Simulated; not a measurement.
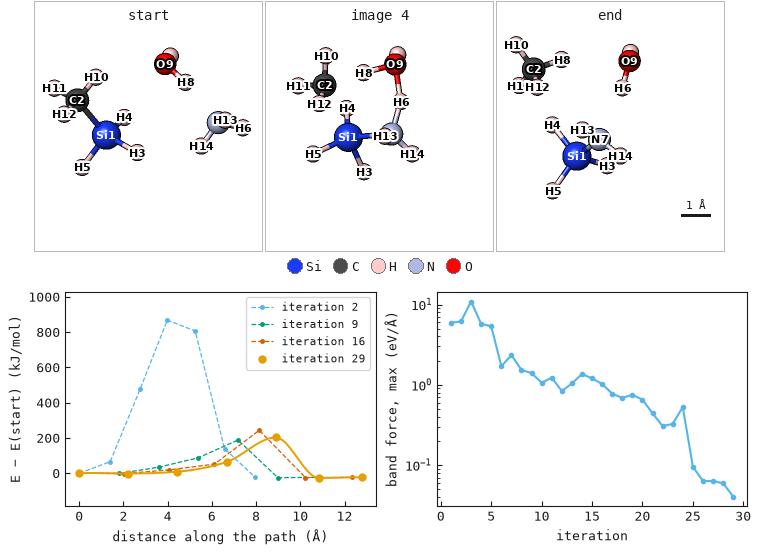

A search for the minimum-energy path of CH11NOSi by the nudged elastic band. Images are numbered from 0 (start) to 6 (end). The plot follows the band through its iterations. A ball-and-stick model, seen at a tilt.

The calculation used RKS PBE0-D4/def2-SVP. Set-up: 5 movable images; climbing image.

Question: Judge this run.

Answer: The run is converged, with reservations. The band converged in 29 iterations. The largest component of the band force went from 5.9 to 0.041 eV/Å. The climbing image converged on the top of the path. The largest force component is 0.40 eV/Å at the start and 0.30 eV/Å at the end; unless such forces sit on atoms held in place, that end is no minimum, and the barrier measured from it can be far off. The first iteration put the highest image at 1173.7 kJ/mol. The energy climbs by 203.1 kJ/mol to image 4 and then falls by 226.4 kJ/mol, so the end point sits at −23.3 kJ/mol. Image 5 lies below both ends, at −26.0 kJ/mol, so an end isn't at the bottom of its valley.

The run took 2.1 min on 8 threads of Arm Neoverse V2, with other jobs on the host.
